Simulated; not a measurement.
# C2H3OSi (doublet): what the fields show

```xyz
7

C     0.5096   -1.8105    0.7669
C     0.2108   -0.6475    0.5177
Si   -0.0021    1.1291    0.1706
O    -0.4721    1.4356   -1.4023
H     0.7480   -2.8358    0.9892
H    -1.0457    1.7246    1.0475
H     0.0515    1.0045   -2.0896
```

The calculation used UKS r2SCAN-D4/def2-SVP.

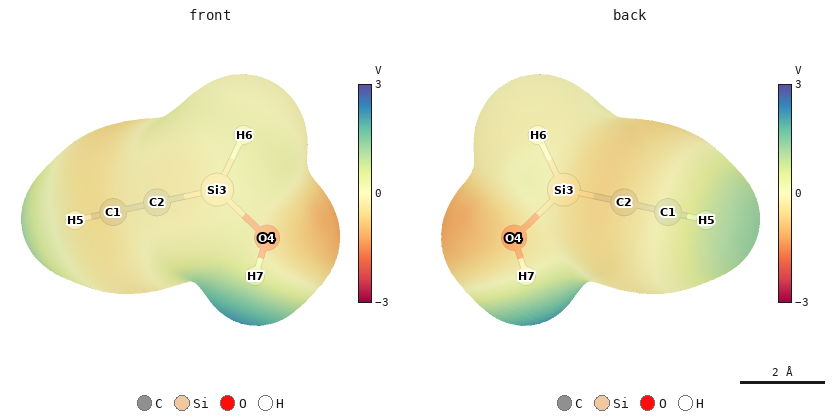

Figure 1. The electrostatic potential painted on the density surface at 0.001 e/bohr³, seen from the front and from behind; the colour scale runs from red (negative) to blue (positive).

Where is the surface potential most negative and most positive?

The most negative region (about −1.2 V) lies over O4, the most positive (about +2.1 V) over H7. O4 is a likely acceptor of a hydrogen bond.

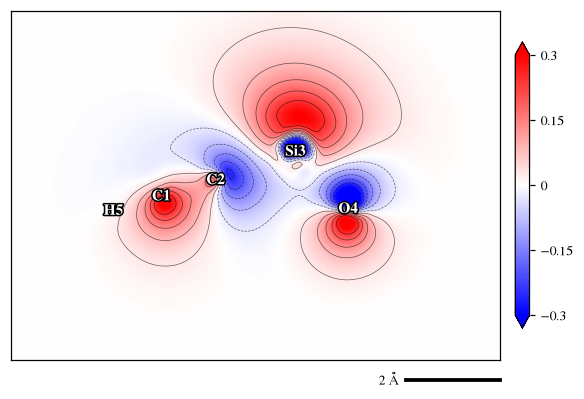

Figure 2. One frontier orbital on the plane of atoms C2, Si3 and O4 (values in Å⁻³ᐟ²; the overall sign is arbitrary).

Which orbital is it: HOMO (α) or LUMO (α)?

The HOMO (α), at −4.99 eV. Its weight (Hirshfeld) is mainly on Si3 (about 60 %), O4 (about 15 %), C1 (about 10 %), C2 (about 5 %) and H6 (about 5 %).

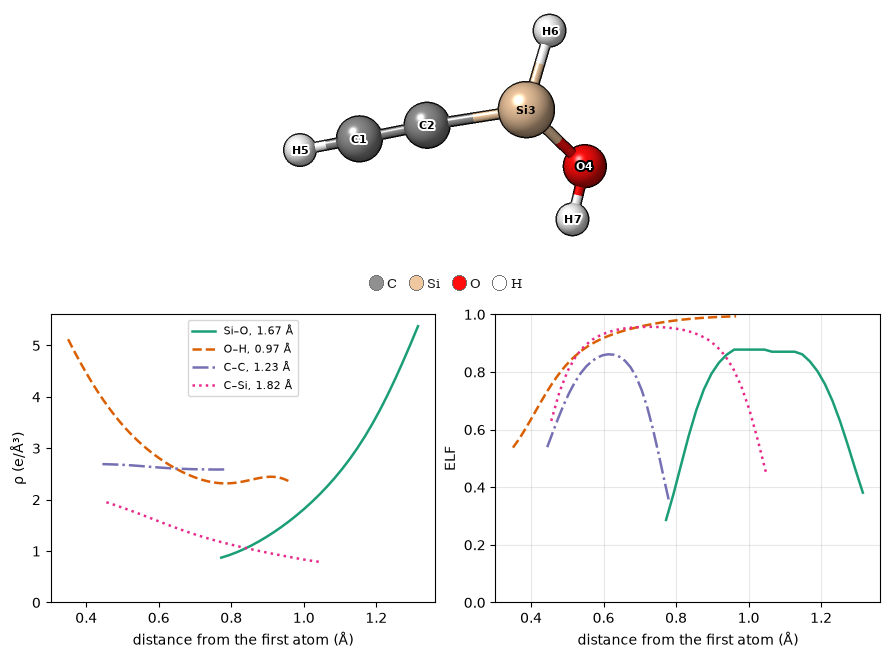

Figure 3. Total electron density and electron localisation function along straight lines between neighbouring atoms. The curves leave out the atomic cores. The structure is drawn too.

Compare the contacts.

Si–O (1.67 Å): ρ is about 1 e/Å³ halfway; the ELF peaks at about 0.90 between the atoms, as expected for a polar covalent bond.
O–H (0.97 Å): ρ is about 3.6 e/Å³ halfway; the ELF climbs to about 1 towards the hydrogen, as it does in any bond to H; a covalent bond by its length.
C–C (1.23 Å): ρ at the midpoint is about 2.6 e/Å³; the ELF peaks at about 0.85 between the atoms; a multiple bond.
C–Si (1.82 Å): ρ is about 0.95 e/Å³ halfway; the ELF peaks at about 0.95 between the atoms: a shared electron pair.

Run time: the r2SCAN-D4/def2-SVP relaxation behind this (7 atoms in its input) took 21 s on 2 threads of AMD EPYC 9R14 (Zen 4), with a peak memory of 0.22 GiB. Command: `dft run input.yaml --threads 2 --pin off --max-ram 3072MiB --backend cpu --events-out ev --progress --plain --runs-dir out`. The host was shared, so the time is rough. The program was a development build.
